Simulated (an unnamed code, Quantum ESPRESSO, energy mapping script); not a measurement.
# CrTe in the zinc-blende structure: a spin model with pencil and paper

Given the energies of a few magnetic orders of CrTe in the zinc-blende structure, solve for the couplings by hand and predict the energy of an order left out.

Main program and level: Quantum ESPRESSO 7.5; PBE with U = 4.75 eV, J = 0.9 eV on Cr d, ortho-atomic projectors; plane waves, U on orthogonalised atomic orbitals unless named otherwise, collinear spin, no spin–orbit coupling.

## 1. Set-up

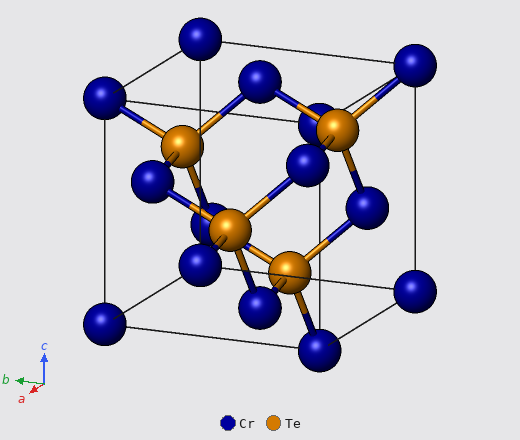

The cell as given, from a free direction (chromium blue, tellurium orange). This picture shows the conventional cell, with its axes. Bonds to atoms that aren't drawn are left out. Some periodic images of atoms are drawn too.

This cell was built for the study (zincblende prototype, lattice guessed from radii), not taken from an experiment; the compound need not form in this structure.

The cell was relaxed beforehand in the unnamed code under PBEsol with U = 3.68 eV on Cr d, ortho-atomic projectors, from parallel moments.

The potential files are GBRV's for PBE; pw.x takes the functional from them.

## 2. Two of the runs

The parallel order and one order with opposed moments, in one cell and on one mesh:

Input file pw.in:

```
&control
  calculation = 'scf'
  prefix = 'pw'
  outdir = './tmp/'
  pseudo_dir = './pseudo/'
  verbosity = 'low'
/
&system
  ibrav = 0
  nat = 4
  ntyp = 2
  ecutwfc = 45
  ecutrho = 360
  nbnd = 35
  occupations = 'smearing'
  smearing = 'fd'
  degauss = 0.00367493
  nspin = 2
  starting_magnetization(1) = 0.2143
/
&electrons
  conv_thr = 1.0e-08
  electron_maxstep = 120
  mixing_beta = 0.3
  mixing_mode = 'plain'
/
ATOMIC_SPECIES
  Cr 51.9961 Cr.upf
  Te 127.6000 Te.upf
CELL_PARAMETERS angstrom
  0.00000000 -3.13401183 -3.13401183
  -3.13401183 0.00000000 -3.13401183
  3.13401183 3.13401183 -6.26802366
ATOMIC_POSITIONS crystal
  Cr 0.50000000 0.50000000 0.50000000
  Cr 0.00000000 0.00000000 0.00000000
  Te 0.12500000 0.12500000 0.62500000
  Te 0.62500000 0.62500000 0.12500000
K_POINTS automatic
  8 8 8 0 0 0
HUBBARD {ortho-atomic}
U Cr-3d 4.75
J Cr-3d 0.9
```

Command:

```sh
> OMP_NUM_THREADS=1 mpirun -n 8 pw.x -nk 8 -in pw.in > pw.out
```

Output:

```text
Program PWSCF v.7.5 starts
[...]
unit-cell volume          =     830.9186 (a.u.)^3
     number of atoms/cell      =            4
[...]
number of electrons       =        40.00
     number of Kohn-Sham states=           35
     kinetic-energy cutoff     =      45.0000  Ry
     charge density cutoff     =     360.0000  Ry
     scf convergence threshold =      1.0E-08
[...]
xc contribution           =     -74.33420432 Ry
     ewald contribution        =    -202.35181373 Ry
     Hubbard energy            =       0.17296815 Ry
     total magnetization       =     8.00 Bohr mag/cell
     absolute magnetization    =     9.60 Bohr mag/cell
     convergence has been achieved in  14 iterations
=------------------------------------------------------------------------------=
   JOB DONE.
=------------------------------------------------------------------------------=
[key lines of the parts left out:]
!    total energy              =    -403.74442327 Ry
the Fermi energy is     5.6529 ev
```

Wall time 57 s (8 MPI ranks of Arm Neoverse V2, shared host); peak memory 1.6 GiB.

pw.in: that of step 2 with these lines changed.

```diff
@@ -10,6 +10,6 @@
   nat = 4
-  ntyp = 2
+  ntyp = 3
   ecutwfc = 45
   ecutrho = 360
-  nbnd = 35
+  nbnd = 31
   occupations = 'smearing'
@@ -19,2 +19,3 @@
   starting_magnetization(1) = 0.2143
+  starting_magnetization(2) = -0.2143
 /
@@ -27,3 +28,4 @@
 ATOMIC_SPECIES
-  Cr 51.9961 Cr.upf
+  Cr1 51.9961 Cr.upf
+  Cr2 51.9961 Cr.upf
   Te 127.6000 Te.upf
@@ -34,4 +36,4 @@
 ATOMIC_POSITIONS crystal
-  Cr 0.50000000 0.50000000 0.50000000
-  Cr 0.00000000 0.00000000 0.00000000
+  Cr1 0.50000000 0.50000000 0.50000000
+  Cr2 0.00000000 0.00000000 0.00000000
   Te 0.12500000 0.12500000 0.62500000
@@ -41,3 +43,5 @@
 HUBBARD {ortho-atomic}
-U Cr-3d 4.75
-J Cr-3d 0.9
+U Cr1-3d 4.75
+J Cr1-3d 0.9
+U Cr2-3d 4.75
+J Cr2-3d 0.9
```

Output:

```text
[banner, memory and clock lines left out]
Program PWSCF v.7.5 starts
[...]
unit-cell volume          =     830.9186 (a.u.)^3
     number of atoms/cell      =            4
[...]
number of electrons       =        40.00
     number of Kohn-Sham states=           31
     kinetic-energy cutoff     =      45.0000  Ry
     charge density cutoff     =     360.0000  Ry
[...]
The total energy is F=E-TS. E is the sum of the following terms:
     one-electron contribution =    -273.35540107 Ry
     hartree contribution      =     146.13685860 Ry
     xc contribution           =     -74.31561173 Ry
     ewald contribution        =    -202.35181373 Ry
     Hubbard energy            =       0.17476254 Ry
     total magnetization       =    -0.00 Bohr mag/cell
     absolute magnetization    =     9.30 Bohr mag/cell
     convergence has been achieved in  15 iterations
[key lines of the parts left out:]
!    total energy              =    -403.71309834 Ry
the Fermi energy is     5.5204 ev
```

Elapsed: 54 s, on 8 MPI ranks; peak memory 1.6 GiB.

At zero occupation width the energies are -5493.21297 and -5492.78365 eV for 2 Cr atoms, so ΔE = 1000 × (-5492.78365 − (-5493.21297)) / 2 = 214.66 meV a magnetic atom.

## 3. The orders used, and who is opposed

Each order is measured in this way from the parallel run of its own cell. n counts, for a mean magnetic atom, the neighbours of each shell whose moment is opposed.

| order | ΔE (meV) | n at 4.43 Å (of 12) | n at 6.27 Å (of 6) |
| --- | --- | --- | --- |
| compensated +− in cell A | 214.66 | 6 | 6 |
| compensated +− in cell B | 293.53 | 8 | 0 |
| uncompensated ++− in cell C | ? | 4 | 4 |

Wanted: the couplings, and ΔE of the order “uncompensated ++− in cell C”.

## 4. The equations

With E = −Σ J e·e over ordered pairs of unit vectors, an atom's energy is −Σ J (z − 2n), since each opposed neighbour turns +1 into −1. Against the parallel order, ΔE = 2 Σ n J:

- 12 J₁ + 12 J₂ = 214.66
- 16 J₁ = 293.53

Cramer's rule: the determinant of the left side is D = -192; with the column of each J replaced by the energies it is D₁ = -3522 and D₂ = 87.80. So J₁ = 18.3 meV and J₂ = -0.457 meV.

## 5. The order left out

ΔE = 8 × (18.3) + 8 × (-0.457) = 143.11 meV.

## 6. Mean-field temperature

In the lowest order (parallel) a spin feels the field h = 2 J₀ m with J₀ = Σ J (z − 2n) = (18.3) × (12) + (-0.457) × (6) = 217.4 meV. For classical unit spins m ≈ h/3k_BT near the transition, so k_BT = 2 J₀/3 and T = 2 × 217.4 / (3 × 0.08617) = 1682 K.

## 7. Outcome

```
J₁, Cr–Cr at 4.43 Å                 : 18.3 meV
J₂, Cr–Cr at 6.27 Å                 : -0.457 meV
ΔE predicted for the withheld order : 143 meV
ΔE of the withheld run              : 131 meV
mean-field temperature by hand      : 1682 K
```

What this shows: The hand solution predicts 143.11 meV and the withheld run gave 131.20 meV, a miss of 11.90 meV on a scale of 294 meV, so these shells carry the energies well. A least-squares fit to all 3 orders gives 18.3 and -0.915 meV. The least-squares couplings give 1661 K in mean field and 1249 K by Monte Carlo, which keeps the fluctuations. Every order is gapless on its mesh at this level, so a short model of fixed moments is a rougher picture than for an insulator. This set was picked because its moments stay put and its equations are well conditioned; many sets are less well behaved. Shells left out of the hand model add to these values wherever the orders used reverse them, so each J is partly a sum. A fit with one more shell, at 7.68 Å, gives 21, -0.46 and -1.5 meV and 1682 K in mean field. The cell was built from a prototype and relaxed; a distortion that needs a larger cell, or another structure that the compound may prefer, is not captured.

[Logs and program files are shortened in this print: banners, set-up blocks, solver, clock and traceback lines can be left out without a mark of their own.]

[Logs are printed without paths, hosts, clocks, repeated set-up lines and the standing remarks that a program may print on its own settings, such as how far it seeks lower states.]

[Hosts, paths, dates, database ids (printed as entryN), source tags and the programs' standing remarks are cut or masked in the printed files.]

[Where a cell is said to come from a database of computed structures, the database is the Materials Project.]
